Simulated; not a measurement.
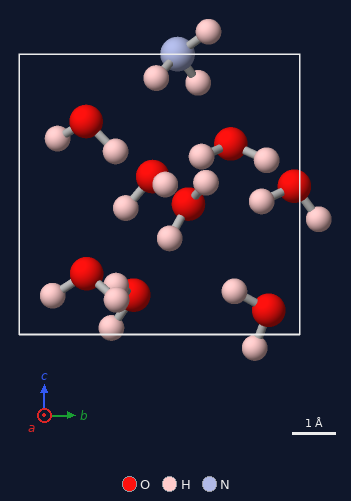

Starting frame of a dynamics run of a periodic cell with 8 H2O + 1 NH3 at 0.959 g/cm³. The picture is a ball-and-stick view of the simulation cell, seen along the a axis.

Theory: DFT PBE, scalar-relativistic, plane waves, PAW.

Input
```yaml
accuracy: low
crystal:
  lattice:
    - [6.534335, 0.0, 0.0]
    - [0.0, 6.534335, 0.0]
    - [0.0, 0.0, 6.534335]
  atoms:
    - { symbol: O, position: [-0.05923784, 0.23623475, 1.21301624] }
    - { symbol: H, position: [0.00259936, 0.34285055, 1.11987518] }
    - { symbol: H, position: [-0.10767708, 0.11504288, 1.13462861] }
    - { symbol: O, position: [0.67935444, 0.75061688, 0.6760665] }
    - { symbol: H, position: [0.72961599, 0.87826284, 0.61771871] }
    - { symbol: H, position: [0.78361028, 0.64616958, 0.63090449] }
    - { symbol: O, position: [0.94846979, 0.471624, 0.55964266] }
    - { symbol: H, position: [1.08946643, 0.51676262, 0.53107453] }
    - { symbol: H, position: [0.91841899, 0.375781, 0.44722044] }
    - { symbol: O, position: [0.35437523, 0.59940857, 0.46151691] }
    - { symbol: H, position: [0.47104633, 0.66198873, 0.53754907] }
    - { symbol: H, position: [0.41477859, 0.5323363, 0.3389531] }
    - { symbol: O, position: [0.76532697, 0.88578386, 0.0826398] }
    - { symbol: H, position: [0.81613636, 0.76338674, 0.15014975] }
    - { symbol: H, position: [0.71792293, 0.83574735, -0.05198105] }
    - { symbol: O, position: [0.54068961, 0.40416372, 0.13659962] }
    - { symbol: H, position: [0.48914508, 0.32454507, 0.01952769] }
    - { symbol: H, position: [0.67295196, 0.34108673, 0.17052482] }
    - { symbol: O, position: [0.39386685, 0.23450454, 0.75602726] }
    - { symbol: H, position: [0.40220932, 0.33940318, 0.64924184] }
    - { symbol: H, position: [0.29922009, 0.1325318, 0.69511425] }
    - { symbol: O, position: [0.12398435, 0.97738237, 0.52528678] }
    - { symbol: H, position: [0.09052971, 1.06435457, 0.40723809] }
    - { symbol: H, position: [0.20137864, 0.86067363, 0.47081469] }
    - { symbol: "N", position: [0.11807735, 0.56061128, 0.99652495] }
    - { symbol: H, position: [0.22613321, 0.4845947, 0.91087281] }
    - { symbol: H, position: [0.02777157, 0.63406254, 0.89400755] }
    - { symbol: H, position: [0.19565686, 0.67091473, 1.07628672] }
basis:
  ecutwfc: 420.0
kpoints:
  mp_grid: { grid: [1, 1, 1] }
hamiltonian:
  xc: pbe
scf:
  occupations: { method: fermi_dirac, width: 0.05 }
  lower_state_search: "off"
md:
  timestep: 0.75
  n_steps: 300
  ensemble: nvt_langevin
  temperature: 250.0
  initial_velocities: maxwell_boltzmann
  seed: 904706
  friction: 0.02
```

Run as
```bash
dft run input.yaml --threads 1 --pin off --max-ram 3072MiB --backend cpu --events-out ev --progress --plain --runs-dir out
```

Question: Predict how the run goes.

Answer: Over the second half the temperature averages 241 K (spread ±28 K). The potential energy is still drifting at the end, so the run hasn't reached equilibrium. The potential energy in the second half lies on average 31.5 meV per atom above the first frame. Root-mean-square distances from the starting positions over the second half, with the common drift of all atoms taken out: H 0.48 Å, O 0.38 Å, N 0.25 Å. The heavy atoms stay within a fraction of a molecule's size of their starting places; so short a run doesn't tell a liquid from a solid.

Along the run (each row but the first and the last is the mean over the interval that it begins):

```json
{"time (fs)": "0.0", "potential energy (meV/atom)": "0.0", "T (K)": "241"}
{"time (fs)": "37.5", "potential energy (meV/atom)": "24.5", "T (K)": "202"}
{"time (fs)": "75.0", "potential energy (meV/atom)": "30.8", "T (K)": "227"}
{"time (fs)": "112.5", "potential energy (meV/atom)": "33.9", "T (K)": "231"}
{"time (fs)": "150.0", "potential energy (meV/atom)": "33.0", "T (K)": "242"}
{"time (fs)": "187.5", "potential energy (meV/atom)": "27.9", "T (K)": "252"}
{"time (fs)": "225.0", "potential energy (meV/atom)": "24.2", "T (K)": "224"}
```

The paths of the atoms:

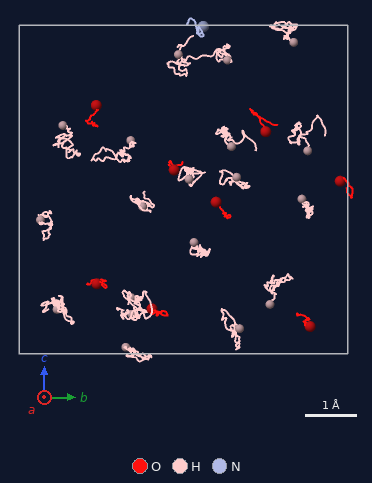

Limits of the set-up: the program's low-accuracy preset was used; the periodic images lie only 6.5 Å apart, so the values are limited by the cell's size.

The run took 6 min on 1 thread of Arm Neoverse V2, with other jobs on the host, peak memory 0.4 GiB.
